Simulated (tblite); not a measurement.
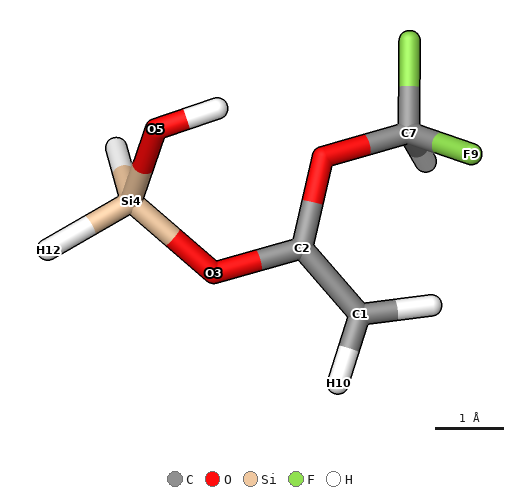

**Figure 1.** The structure as given in the input (stick view, seen at a tilt; atoms are numbered from 1 in the order of the input).

# C$_{3}$H$_{6}$F$_{2}$O$_{3}$Si: geometry relaxation (part 1 of 2)

- system: C$_{3}$H$_{6}$F$_{2}$O$_{3}$Si
- method: GFN2-xTB geometry optimisation, gas phase (tblite 0.8.0)

It belongs to a series of runs on one base structure; here: H on Si replaced by OH.

### The input
```
{"job": {"kind": "relax", "xc": "GFN2-xTB", "basis": "xTB"}, "charge": 0, "multiplicity": 1}
C     -0.927600     1.299700    -1.221700
C     -0.169600     0.426900    -0.575800
O      1.089500     0.166200    -1.133400
Si     2.157300    -0.922800    -0.529400
O      2.545000    -0.545800     1.050700
O     -0.516400    -0.214300     0.604500
C     -1.841100    -0.069900     1.074400
F     -1.967400    -0.888500     2.155300
F     -2.015000     1.187500     1.534600
H     -0.574200     1.759700    -2.131800
H     -1.916900     1.625100    -0.890500
H      3.387800    -0.937700    -1.338400
H      1.555900    -2.284900    -0.530900
H      1.791100    -0.265100     1.575900
H     -2.602700    -0.328100     0.334500
```

The first line tells a small driver script what to run in tblite; the rest is the geometry in Å.

Hardware: 1 CPU thread, shared host.

Command:
```bash
OMP_NUM_THREADS=1 python <driver script> task.json out
```

### Output
```
step      E/eV     max force
  0    -896.82595    2.544
  1    -897.03546    1.258
  2    -897.10240    0.818
  3    -897.13655    0.623
  4    -897.16414    0.468
  5    -897.18007    0.408
  6    -897.20461    0.446
  7    -897.22289    0.377
  8    -897.23560    0.258
  9    -897.24452    0.220
 10    -897.25334    0.257
 11    -897.26103    0.248
 12    -897.26657    0.209
 13    -897.26987    0.139
 14    -897.27240    0.119
 15    -897.27463    0.110
 16    -897.27629    0.093
 17    -897.27746    0.084
 18    -897.27834    0.082
 19    -897.27914    0.071
 20    -897.28001    0.077
 21    -897.28108    0.088
 22    -897.28233    0.096
 23    -897.28352    0.103
 24    -897.28447    0.088
 25    -897.28535    0.087
 26    -897.28646    0.099
 27    -897.28788    0.102
 28    -897.28928    0.081
 29    -897.29033    0.074
 30    -897.29102    0.067
 31    -897.29160    0.066
 32    -897.29207    0.072
 33    -897.29244    0.052
 34    -897.29268    0.053
 35    -897.29295    0.052
 36    -897.29313    0.048
 37    -897.29328    0.025
 38    -897.29334    0.020
 39    -897.29337    0.016
 40    -897.29340    0.015
 41    -897.29343    0.016
 42    -897.29346    0.016
 43    -897.29350    0.016
 44    -897.29353    0.018
 45    -897.29357    0.017
 46    -897.29362    0.016
 47    -897.29366    0.020
 48    -897.29370    0.020
 49    -897.29375    0.020
 50    -897.29379    0.019
 51    -897.29382    0.017
 52    -897.29385    0.012
 53    -897.29388    0.012
 54    -897.29391    0.014
 55    -897.29394    0.013
 56    -897.29396    0.011
 57    -897.29399    0.010
 58    -897.29401    0.013
 59    -897.29403    0.015
 60    -897.29405    0.015
 61    -897.29407    0.012
 62    -897.29409    0.012
 63    -897.29411    0.014
 64    -897.29413    0.010
```

### Trajectory as extended XYZ (Å, eV, eV/Å), 32 of the 65 frames kept, from step=0 to step=64
```
15
Properties=species:S:1:pos:R:3:forces:R:3 step=0 energy=-896.82595
C    -0.9276    1.2997   -1.2217   -0.7810   0.3850  -0.0240
C    -0.1696    0.4269   -0.5758    1.3670   0.3540  -1.3870
O     1.0895    0.1662   -1.1334   -2.1100  -0.0080   1.4210
Si    2.1573   -0.9228   -0.5294    0.7500  -0.8530   1.2250
O     2.5450   -0.5458    1.0507   -0.5120  -0.1420  -1.2230
O    -0.5164   -0.2143    0.6045   -0.7640  -0.1390   0.2280
C    -1.8411   -0.0699    1.0744    1.8400  -0.2260   0.4790
F    -1.9674   -0.8885    2.1553    0.1560   0.5350  -0.8670
F    -2.0150    1.1875    1.5346   -0.2010  -0.3390  -0.1440
H    -0.5742    1.7597   -2.1318    0.0380  -0.1890   0.2140
H    -1.9169    1.6251   -0.8905    0.5800  -0.2410  -0.0970
H     3.3878   -0.9377   -1.3384   -0.5190   0.4060   0.2530
H     1.5559   -2.2849   -0.5309    0.0400   0.4340  -0.0290
H     1.7911   -0.2651    1.5759    0.2590  -0.0470   0.0610
H    -2.6027   -0.3281    0.3345   -0.1440   0.0700  -0.1110
15
Properties=species:S:1:pos:R:3:forces:R:3 step=2 energy=-897.10240
C    -0.9391    1.3046   -1.2227   -0.3280   0.4260  -0.4160
C    -0.1514    0.4447   -0.6116   -0.2230  -0.2500   0.4590
O     1.0426    0.1543   -1.0883    0.2420  -0.6100   0.4880
Si    2.1712   -0.9465   -0.4998   -0.3160  -0.2380  -0.1450
O     2.5292   -0.5477    1.0202    0.0330   0.1000   0.1090
O    -0.5284   -0.2176    0.6053    0.3470   0.1160  -0.4010
C    -1.7962   -0.0764    1.0730    0.0450   0.0280  -0.3760
F    -1.9607   -0.8767    2.1346    0.2310  -0.0510  -0.0930
F    -2.0209    1.1803    1.5318   -0.0160  -0.0330  -0.0420
H    -0.5738    1.7549   -2.1260   -0.0080   0.0150  -0.0340
H    -1.9055    1.6192   -0.8902   -0.0280  -0.0450   0.1190
H     3.3705   -0.9224   -1.3301   -0.3050   0.3960   0.1280
H     1.5563   -2.2723   -0.5320   -0.0910   0.0000  -0.0310
H     1.8016   -0.2672    1.5772    0.1310  -0.0080   0.1090
H    -2.5999   -0.3232    0.3369    0.2850   0.1540   0.1260
15
Properties=species:S:1:pos:R:3:forces:R:3 step=4 energy=-897.16414
C    -0.9470    1.3137   -1.2345    0.0230  -0.0250  -0.0230
C    -0.1651    0.4496   -0.6106    0.1170  -0.2240   0.1240
O     1.0361    0.1200   -1.0485   -0.1280   0.0210  -0.1470
Si    2.1608   -0.9670   -0.4945   -0.1620   0.0110   0.0800
O     2.5270   -0.5438    1.0146    0.2250   0.0040   0.2240
O    -0.5164   -0.2136    0.5875   -0.0080   0.0830  -0.0060
C    -1.7774   -0.0764    1.0565   -0.1240   0.0970   0.1170
F    -1.9445   -0.8751    2.1207    0.2800  -0.1260  -0.0710
F    -2.0229    1.1754    1.5278    0.1210   0.0160  -0.0800
H    -0.5731    1.7562   -2.1298    0.0070   0.1270  -0.2120
H    -1.9070    1.6166   -0.8828   -0.1200   0.0580   0.0570
H     3.3480   -0.8948   -1.3207   -0.1340   0.3360   0.0030
H     1.5502   -2.2709   -0.5341   -0.2130  -0.4160  -0.0190
H     1.8116   -0.2680    1.5846    0.0410   0.0200   0.1490
H    -2.5848   -0.3138    0.3419    0.0740   0.0190  -0.1980
15
Properties=species:S:1:pos:R:3:forces:R:3 step=6 energy=-897.20461
C    -0.9480    1.3151   -1.2420   -0.0290   0.0060   0.0130
C    -0.1732    0.4450   -0.6074    0.1170   0.1010  -0.3040
O     1.0255    0.0975   -1.0342   -0.1190   0.2000  -0.3810
Si    2.1426   -0.9820   -0.4819    0.0230  -0.1070   0.3210
O     2.5396   -0.5415    1.0255   -0.0250  -0.0970   0.0140
O    -0.5104   -0.2067    0.5790   -0.1730  -0.0240   0.2830
C    -1.7715   -0.0705    1.0518    0.0360  -0.0650   0.0640
F    -1.9131   -0.8834    2.1066    0.1240  -0.0860   0.0090
F    -2.0157    1.1745    1.5202    0.0690   0.1220   0.0500
H    -0.5735    1.7649   -2.1451   -0.1200  -0.0580   0.1120
H    -1.9138    1.6184   -0.8750    0.1990   0.0030  -0.1200
H     3.3218   -0.8508   -1.3138   -0.1510   0.2320   0.0120
H     1.5314   -2.2987   -0.5366   -0.0620  -0.1700   0.0350
H     1.8233   -0.2676    1.6002    0.1500  -0.0200   0.0830
H    -2.5695   -0.3062    0.3307   -0.0380  -0.0370  -0.1920
15
Properties=species:S:1:pos:R:3:forces:R:3 step=8 energy=-897.23560
C    -0.9500    1.3169   -1.2490   -0.0090   0.0080   0.0020
C    -0.1767    0.4441   -0.6169    0.0920   0.0590  -0.1720
O     1.0146    0.0843   -1.0433    0.0840   0.0150  -0.2440
Si    2.1238   -1.0015   -0.4567   -0.0260  -0.0430   0.0290
O     2.5505   -0.5453    1.0386   -0.1500  -0.1500  -0.0650
O    -0.5096   -0.1992    0.5818    0.0730   0.0640  -0.0420
C    -1.7668   -0.0684    1.0494    0.0720  -0.0700  -0.0330
F    -1.8777   -0.8965    2.0951   -0.1220   0.0130   0.0540
F    -2.0053    1.1799    1.5167   -0.0290  -0.0140   0.1180
H    -0.5810    1.7701   -2.1539   -0.1220  -0.1000   0.1380
H    -1.9106    1.6213   -0.8741    0.1420   0.0370  -0.1100
H     3.2866   -0.7953   -1.3056   -0.2010   0.0840   0.0770
H     1.5107   -2.3335   -0.5362    0.0880   0.1370   0.1010
H     1.8429   -0.2680    1.6213    0.1340  -0.0120   0.1200
H    -2.5559   -0.3008    0.3108   -0.0250  -0.0280   0.0260
15
Properties=species:S:1:pos:R:3:forces:R:3 step=10 energy=-897.25334
C    -0.9503    1.3169   -1.2518    0.0560  -0.0350  -0.0090
C    -0.1709    0.4452   -0.6317    0.0420  -0.0730   0.0600
O     1.0143    0.0789   -1.0661    0.0770  -0.1000  -0.0360
Si    2.1105   -1.0124   -0.4436   -0.1300   0.1070  -0.1940
O     2.5476   -0.5581    1.0429   -0.0840  -0.1130   0.0250
O    -0.5036   -0.1905    0.5797    0.1650   0.0480  -0.1580
C    -1.7608   -0.0705    1.0472    0.0490   0.0450  -0.0460
F    -1.8672   -0.9026    2.0923   -0.1320   0.0620  -0.0300
F    -2.0012    1.1803    1.5226   -0.0400  -0.1590   0.0620
H    -0.5925    1.7675   -2.1524   -0.0010   0.0190  -0.1380
H    -1.9018    1.6264   -0.8800   -0.0910   0.0770   0.0440
H     3.2550   -0.7603   -1.2967   -0.0760   0.0120   0.0190
H     1.5051   -2.3442   -0.5285    0.0640   0.1150   0.1070
H     1.8616   -0.2687    1.6421    0.0530  -0.0010   0.1520
H    -2.5503   -0.3001    0.3021    0.0480  -0.0040   0.1420
15
Properties=species:S:1:pos:R:3:forces:R:3 step=12 energy=-897.26657
C    -0.9483    1.3157   -1.2550    0.0100   0.0280  -0.0610
C    -0.1631    0.4441   -0.6438   -0.0670  -0.0310   0.0640
O     1.0160    0.0704   -1.0879   -0.0860  -0.0050   0.0150
Si    2.0938   -1.0148   -0.4417   -0.0320   0.1310  -0.0700
O     2.5376   -0.5765    1.0462   -0.0430  -0.0590   0.0630
O    -0.4907   -0.1820    0.5717    0.0480  -0.0350   0.0080
C    -1.7503   -0.0707    1.0429    0.0280   0.0380   0.0030
F    -1.8673   -0.9033    2.0874   -0.0080   0.0010  -0.0720
F    -2.0007    1.1714    1.5320    0.0060  -0.0650   0.0090
H    -0.6024    1.7654   -2.1589    0.0430   0.0330  -0.2020
H    -1.8975    1.6348   -0.8828   -0.0540   0.0300   0.0910
H     3.2255   -0.7315   -1.2891    0.0950  -0.0180  -0.0820
H     1.5050   -2.3450   -0.5150   -0.0160  -0.0220   0.0740
H     1.8812   -0.2699    1.6684    0.0150  -0.0230   0.1040
H    -2.5433   -0.3001    0.3037    0.0610  -0.0020   0.0570
15
Properties=species:S:1:pos:R:3:forces:R:3 step=14 energy=-897.27240
C    -0.9476    1.3176   -1.2603   -0.0460   0.0580  -0.0510
C    -0.1645    0.4434   -0.6468   -0.0850   0.0640  -0.0510
O     1.0114    0.0669   -1.0966   -0.1050   0.0530  -0.0160
Si    2.0860   -1.0091   -0.4441    0.0670   0.0100   0.0450
O     2.5299   -0.5882    1.0503   -0.0310  -0.0250   0.0230
O    -0.4830   -0.1803    0.5692   -0.0550   0.0010   0.0570
C    -1.7435   -0.0695    1.0411    0.0130  -0.0360   0.0330
F    -1.8681   -0.9041    2.0816    0.0500  -0.0780  -0.0060
F    -2.0001    1.1648    1.5370    0.0370   0.0620   0.0080
H    -0.6047    1.7652   -2.1721   -0.0110  -0.0470  -0.0380
H    -1.8971    1.6398   -0.8793    0.0680   0.0030   0.0170
H     3.2185   -0.7209   -1.2906    0.0810  -0.0290  -0.0650
H     1.5047   -2.3452   -0.5045   -0.0090   0.0080   0.0460
H     1.8906   -0.2722    1.6858    0.0060  -0.0420   0.0520
H    -2.5369   -0.3003    0.3073    0.0220  -0.0030  -0.0550
15
Properties=species:S:1:pos:R:3:forces:R:3 step=17 energy=-897.27746
C    -0.9512    1.3240   -1.2695   -0.0160  -0.0150   0.0110
C    -0.1733    0.4474   -0.6528    0.0250   0.0040  -0.0160
O     0.9998    0.0671   -1.1055    0.0430  -0.0340   0.0210
Si    2.0843   -1.0017   -0.4445    0.0070  -0.0040   0.0040
O     2.5210   -0.6007    1.0575    0.0150   0.0220  -0.0040
O    -0.4809   -0.1756    0.5692   -0.0180   0.0700  -0.0420
C    -1.7388   -0.0714    1.0432   -0.0300  -0.0030   0.0020
F    -1.8632   -0.9139    2.0769    0.0440  -0.0380   0.0100
F    -1.9951    1.1639    1.5425    0.0180  -0.0120   0.0190
H    -0.6088    1.7598   -2.1883   -0.0470  -0.0450   0.0150
H    -1.8922    1.6471   -0.8745   -0.0160   0.0640  -0.0200
H     3.2197   -0.7156   -1.2979   -0.0240  -0.0360   0.0230
H     1.5040   -2.3426   -0.4901    0.0160   0.0610   0.0080
H     1.8988   -0.2794    1.7072   -0.0130  -0.0510   0.0000
H    -2.5287   -0.3004    0.3047   -0.0040   0.0160  -0.0300
15
Properties=species:S:1:pos:R:3:forces:R:3 step=19 energy=-897.27914
C    -0.9541    1.3254   -1.2722    0.0040  -0.0290   0.0100
C    -0.1747    0.4498   -0.6571    0.0270  -0.0260   0.0320
O     0.9979    0.0652   -1.1076    0.0300  -0.0120   0.0080
Si    2.0846   -0.9999   -0.4431   -0.0190   0.0280   0.0010
O     2.5190   -0.6036    1.0598    0.0450   0.0380   0.0070
O    -0.4819   -0.1688    0.5669    0.0360   0.0070  -0.0070
C    -1.7389   -0.0725    1.0442    0.0050   0.0290  -0.0290
F    -1.8572   -0.9207    2.0755    0.0280   0.0210  -0.0460
F    -1.9919    1.1632    1.5461   -0.0260  -0.0550   0.0350
H    -0.6142    1.7541   -2.1931   -0.0310  -0.0030  -0.0450
H    -1.8909    1.6546   -0.8744   -0.0410   0.0580  -0.0060
H     3.2181   -0.7157   -1.2988   -0.0130  -0.0280   0.0240
H     1.5046   -2.3377   -0.4842   -0.0050   0.0020  -0.0030
H     1.9011   -0.2862    1.7151   -0.0250  -0.0480  -0.0060
H    -2.5260   -0.2991    0.3008   -0.0140   0.0170   0.0250
15
Properties=species:S:1:pos:R:3:forces:R:3 step=21 energy=-897.28108
C    -0.9578    1.3251   -1.2748    0.0010   0.0020  -0.0170
C    -0.1749    0.4516   -0.6603   -0.0110   0.0090   0.0170
O     0.9976    0.0624   -1.1088   -0.0290   0.0540  -0.0320
Si    2.0842   -0.9964   -0.4402   -0.0100   0.0110   0.0330
O     2.5205   -0.6029    1.0627    0.0460   0.0530   0.0060
O    -0.4807   -0.1604    0.5644    0.0520  -0.0490   0.0520
C    -1.7379   -0.0720    1.0430    0.0550   0.0150  -0.0240
F    -1.8475   -0.9273    2.0700   -0.0010   0.0260  -0.0620
F    -1.9905    1.1586    1.5534   -0.0590  -0.0210   0.0440
H    -0.6235    1.7464   -2.2013   -0.0210   0.0030  -0.0440
H    -1.8915    1.6677   -0.8753    0.0250  -0.0040  -0.0090
H     3.2155   -0.7187   -1.2979    0.0200  -0.0120   0.0080
H     1.5048   -2.3315   -0.4778   -0.0280  -0.0560  -0.0060
H     1.9015   -0.2987    1.7232   -0.0240  -0.0450  -0.0070
H    -2.5243   -0.2960    0.2980   -0.0170   0.0130   0.0420
15
Properties=species:S:1:pos:R:3:forces:R:3 step=23 energy=-897.28352
C    -0.9627    1.3249   -1.2794    0.0030   0.0300  -0.0340
C    -0.1759    0.4548   -0.6629   -0.0160   0.0510  -0.0280
O     0.9959    0.0625   -1.1120   -0.0310   0.0630  -0.0380
Si    2.0832   -0.9908   -0.4348   -0.0060  -0.0260   0.0240
O     2.5261   -0.5969    1.0670    0.0010   0.0630  -0.0260
O    -0.4755   -0.1520    0.5640    0.0150  -0.0050   0.0370
C    -1.7335   -0.0703    1.0399    0.0430  -0.0160   0.0250
F    -1.8347   -0.9350    2.0588   -0.0390  -0.0330  -0.0050
F    -1.9930    1.1511    1.5663   -0.0440   0.0270   0.0220
H    -0.6374    1.7360   -2.2152   -0.0060  -0.0130  -0.0010
H    -1.8907    1.6851   -0.8772    0.0740  -0.0710  -0.0060
H     3.2142   -0.7250   -1.2959    0.0240   0.0050   0.0120
H     1.5033   -2.3266   -0.4700   -0.0300  -0.0470   0.0000
H     1.8994   -0.3194    1.7326   -0.0040  -0.0410  -0.0040
H    -2.5232   -0.2905    0.2972    0.0150   0.0130   0.0220
15
Properties=species:S:1:pos:R:3:forces:R:3 step=25 energy=-897.28535
C    -0.9652    1.3260   -1.2847    0.0230   0.0080  -0.0160
C    -0.1768    0.4595   -0.6655    0.0280   0.0200  -0.0170
O     0.9939    0.0662   -1.1168    0.0300  -0.0080   0.0050
Si    2.0812   -0.9878   -0.4308   -0.0220  -0.0200  -0.0350
O     2.5302   -0.5880    1.0683   -0.0370   0.0540  -0.0570
O    -0.4703   -0.1456    0.5654   -0.0200   0.0740  -0.0150
C    -1.7284   -0.0695    1.0396   -0.0230  -0.0070   0.0480
F    -1.8286   -0.9425    2.0506   -0.0370  -0.0570   0.0370
F    -1.9977    1.1467    1.5769    0.0050   0.0080  -0.0010
H    -0.6474    1.7283   -2.2262    0.0170  -0.0030  -0.0100
H    -1.8866    1.6930   -0.8785    0.0060  -0.0600   0.0190
H     3.2146   -0.7293   -1.2932   -0.0040   0.0060   0.0330
H     1.5001   -2.3262   -0.4645   -0.0180   0.0080   0.0090
H     1.8976   -0.3370    1.7389    0.0070  -0.0340   0.0060
H    -2.5211   -0.2858    0.2985    0.0450   0.0100  -0.0050
15
Properties=species:S:1:pos:R:3:forces:R:3 step=27 energy=-897.28788
C    -0.9663    1.3285   -1.2936    0.0320  -0.0250   0.0100
C    -0.1757    0.4678   -0.6711    0.0520  -0.0420   0.0300
O     0.9930    0.0708   -1.1233    0.0620  -0.0710   0.0380
Si    2.0762   -0.9859   -0.4281   -0.0230   0.0080  -0.0700
O     2.5317   -0.5713    1.0649   -0.0680   0.0340  -0.0480
O    -0.4646   -0.1308    0.5669   -0.0180   0.0920  -0.0080
C    -1.7225   -0.0690    1.0433   -0.0630   0.0240   0.0140
F    -1.8238   -0.9574    2.0421    0.0040  -0.0010   0.0170
F    -2.0039    1.1412    1.5915    0.0440  -0.0400   0.0130
H    -0.6591    1.7180   -2.2425    0.0340   0.0250  -0.0360
H    -1.8802    1.6974   -0.8784   -0.0810  -0.0190   0.0300
H     3.2144   -0.7332   -1.2865   -0.0160   0.0020   0.0340
H     1.4937   -2.3257   -0.4559   -0.0140   0.0480   0.0130
H     1.8965   -0.3638    1.7486    0.0230  -0.0260   0.0000
H    -2.5139   -0.2786    0.2999    0.0330  -0.0090  -0.0380
15
Properties=species:S:1:pos:R:3:forces:R:3 step=29 energy=-897.29033
C    -0.9661    1.3301   -1.3020    0.0060  -0.0230   0.0190
C    -0.1722    0.4746   -0.6760    0.0030  -0.0360   0.0370
O     0.9942    0.0710   -1.1272   -0.0090  -0.0340   0.0000
Si    2.0704   -0.9851   -0.4284    0.0070   0.0100  -0.0180
O     2.5279   -0.5530    1.0581   -0.0360   0.0040  -0.0230
O    -0.4602   -0.1113    0.5690    0.0170   0.0250   0.0440
C    -1.7192   -0.0676    1.0473   -0.0140   0.0300  -0.0400
F    -1.8187   -0.9715    2.0346    0.0370   0.0570  -0.0300
F    -2.0073    1.1342    1.6070    0.0220  -0.0290   0.0490
H    -0.6684    1.7094   -2.2591    0.0180   0.0220   0.0080
H    -1.8771    1.6991   -0.8769   -0.0420  -0.0180  -0.0130
H     3.2130   -0.7357   -1.2779    0.0180   0.0010  -0.0030
H     1.4862   -2.3226   -0.4467   -0.0250   0.0240   0.0110
H     1.8979   -0.3915    1.7580    0.0070  -0.0110   0.0110
H    -2.5048   -0.2722    0.2984   -0.0090  -0.0230  -0.0530
15
Properties=species:S:1:pos:R:3:forces:R:3 step=31 energy=-897.29160
C    -0.9660    1.3294   -1.3048   -0.0170  -0.0050   0.0100
C    -0.1707    0.4759   -0.6766   -0.0290   0.0120   0.0000
O     0.9938    0.0682   -1.1289   -0.0530   0.0110  -0.0380
Si    2.0681   -0.9845   -0.4294    0.0190  -0.0020   0.0180
O     2.5235   -0.5444    1.0542    0.0150  -0.0050  -0.0070
O    -0.4571   -0.0999    0.5722    0.0230  -0.0090   0.0290
C    -1.7180   -0.0652    1.0465    0.0330   0.0090  -0.0230
F    -1.8130   -0.9749    2.0288    0.0180   0.0220  -0.0260
F    -2.0074    1.1292    1.6175   -0.0220   0.0160   0.0320
H    -0.6721    1.7063   -2.2659    0.0030  -0.0040   0.0600
H    -1.8781    1.6993   -0.8774    0.0200  -0.0350  -0.0400
H     3.2127   -0.7360   -1.2740    0.0360   0.0000  -0.0230
H     1.4810   -2.3193   -0.4414   -0.0290  -0.0070   0.0060
H     1.8998   -0.4054    1.7634   -0.0190  -0.0020   0.0270
H    -2.5007   -0.2705    0.2938    0.0020  -0.0010  -0.0260
```

Time and hardware: the GFN2-xTB geometry optimisation behind this (15 atoms in its input) took 0.73 s on one thread of Arm Neoverse N1, with a peak memory of 0.18 GiB. The machine was shared with other jobs.
